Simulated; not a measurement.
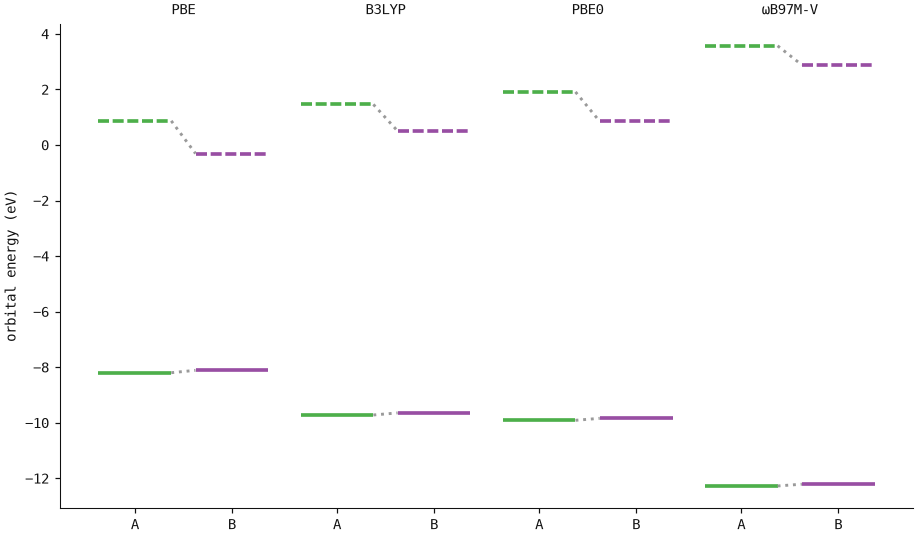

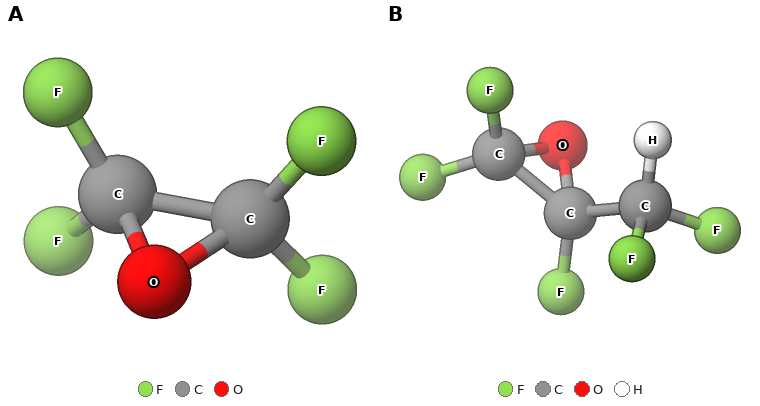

One change: A, C₂F₄O (SMILES FC1(F)OC1(F)F), becomes B, C₃HF₅O (SMILES FC(F)[C@]1(F)OC1(F)F). F on C is replaced by CHF₂ (bound through C). HOMO (solid) and LUMO (dashed) computed in def2-TZVPP at PBE0-D4/def2-TZVP geometries, both minima by their frequencies, gas phase. Empty levels above zero depend strongly on the basis.

What does the change do to HOMO and LUMO?

Answer. PBE: the HOMO rises by 0.09 eV, the LUMO falls by 1.18 eV, and the separation goes from 9.07 to 7.80 eV. B3LYP: the HOMO rises by 0.07 eV, the LUMO falls by 0.96 eV, and the separation goes from 11.18 to 10.15 eV. PBE0: the HOMO rises by 0.07 eV, the LUMO falls by 1.06 eV, and the separation goes from 11.82 to 10.69 eV. ωB97M-V: the HOMO rises by 0.06 eV, the LUMO falls by 0.69 eV, and the separation goes from 15.85 to 15.09 eV.

Do the functionals agree on the effect?

Answer. They agree on the direction for both levels; the HOMO shift lies between 0.06 and 0.09 eV and the LUMO shift between −1.18 and −0.69 eV, while the separations themselves differ by up to 7.3 eV between functionals.

Note: one conformer of each flexible molecule.
